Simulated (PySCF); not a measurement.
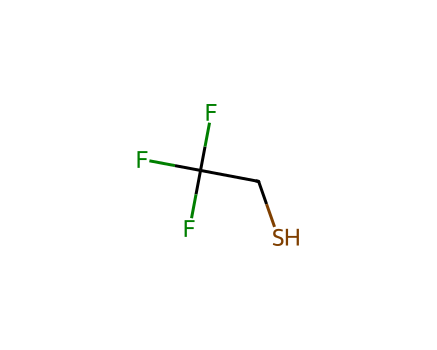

Source: calculation with PySCF.

Q: Give its SMILES.

A: FC(F)(F)CS

Q: Give the formula, hydrogens included.

A: C2H3F3S.

Q: An optimisation with PBE0-D3(BJ)/def2-SVP gave a structure of which point group?

A: C1.

Run time: the PBE0-D3(BJ)/def2-SVP geometry optimisation behind this (9 atoms in its input) took 24 s of wall time on one thread (processor not recorded).
